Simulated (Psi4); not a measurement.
# HF/def2-TZVPP (density fitting, sweep point 1) run of CH3BO (Borane carbonyl)

Aim: energy and gradient of CH3BO (Borane carbonyl). The job is set up through a Python script.

The results are computed with Psi4 1.11.

**1. The molecule**

CH3BO has 6 atoms, charge 0, and is taken as a singlet. SMILES: `[BH3-]C#[O+]`. Geometry: relaxed at GFN2-xTB.

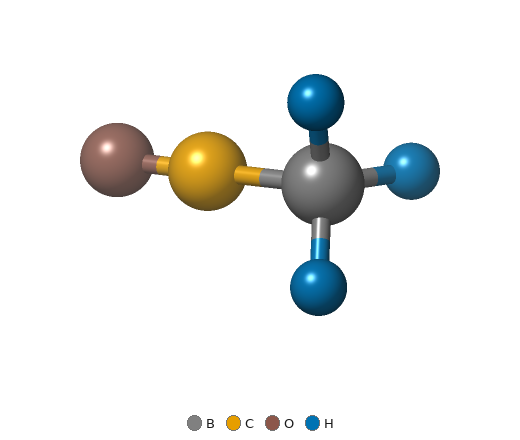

The structure, seen from a chosen angle (boron grey, carbon amber, oxygen brown, hydrogen blue).

**2. Energy and forces at HF/def2-TZVPP (density fitting, sweep point 1)**

Contents of ch3bo.py:

```python
import psi4

psi4.set_memory(1600000000)
psi4.set_num_threads(1)
psi4.core.set_output_file('run.log', False)

mol = psi4.geometry("""
0 1
B     -0.267820     0.395530    -0.192970
C      0.482140    -0.749160     0.351570
O      1.081050    -1.621230     0.782350
H     -1.421210     0.151210    -0.065180
H      0.052740     0.493160    -1.331590
H      0.073090     1.330480     0.455820
symmetry c1
""")

psi4.set_options(dict(basis='def2-TZVPP', scf_type='df'))

e_tot = psi4.gradient('scf')
print('gradient / Eh bohr^-1')
print(e_tot.np.round(6))
```

Started as:

```sh
python ch3bo.py
```

run.log:

```text
[...]
  Running in c1 symmetry.
[...]
  Nuclear repulsion =   57.083946016465987
[...]
  Multiplicity = 1
[...]
  Nalpha       = 11
  Nbeta        = 11
[...]
    Number of basis functions: 135
[...]
   @DF-RHF iter   1:  -139.12208526826799   -8.74947e-01   2.60009e-03 DIIS/ADIIS
[...]
   @DF-RHF iter  11:  -139.19109246613652   -5.57066e-12   4.02758e-09 DIIS
[...]
    Orbital Energies [Eh]
    ---------------------
    Doubly Occupied:
       1A    -20.706232     2A    -11.435552     3A     -7.544864
       4A     -1.553271     5A     -0.914217     6A     -0.796378
       7A     -0.685358     8A     -0.685015     9A     -0.568053
      10A     -0.474915    11A     -0.474700
[...]
  @DF-RHF Final Energy:  -139.19109246613652
   => Energetics <=
    Nuclear Repulsion Energy =             57.0839460164659869
    One-Electron Energy =                -300.8729669378020617
    Two-Electron Energy =                 104.5979284551995647
    Total Energy =                       -139.1910924661365243
[...]
 Multipole Moments:
 ------------------------------------------------------------------------------------
     Multipole            Electronic (a.u.)      Nuclear  (a.u.)        Total (a.u.)
 ------------------------------------------------------------------------------------
 L = 1.  Multiply by 2.5417464519 to convert [e a0] to [Debye]
 Dipole X            :          2.0739055           -1.7884090            0.2854965
 Dipole Y            :         -3.1878388            2.7334902           -0.4543486
 Dipole Z            :          1.5093787           -1.3000125            0.2093662
 Magnitude           :                                                    0.5759992
[...]
  -Total Gradient:
     Atom            X                  Y                   Z
    ------   -----------------  -----------------  -----------------
       1        0.023962597640    -0.036306985287     0.017496721271
       2       -0.078103003420     0.113633030622    -0.056269375324
       3        0.055576951222    -0.079633173162     0.039882467388
       4        0.007077639113     0.004888445884    -0.002484586779
       5       -0.004322307553     0.001924843886     0.007345618744
       6       -0.004191877002    -0.004506161942    -0.005970845300
[...]
```

The script printed:

```text
gradient / Eh bohr^-1
[[ 0.023963 -0.036307  0.017497]
 [-0.078103  0.113633 -0.056269]
 [ 0.055577 -0.079633  0.039882]
 [ 0.007078  0.004888 -0.002485]
 [-0.004322  0.001925  0.007346]
 [-0.004192 -0.004506 -0.005971]]
```

Run time: 2.3 s. Hardware: 1 thread of Intel Xeon 6975P-C (Granite Rapids), shared host; peak memory 0.25 GiB.

**3. Results**

At HF/def2-TZVPP (density fitting, sweep point 1):

| quantity | value |
| --- | --- |
| total energy | -139.19109 Eh |
| dipole moment | 1.46 D |
| HOMO energy | -12.92 eV |
| LUMO energy | 2.62 eV |
| HOMO–LUMO gap | 15.54 eV |
| largest force on an atom | 7.658 eV/Å |

What this shows: The largest force is 7.66 eV/Å: the shape isn't a stationary point for this species at this level.
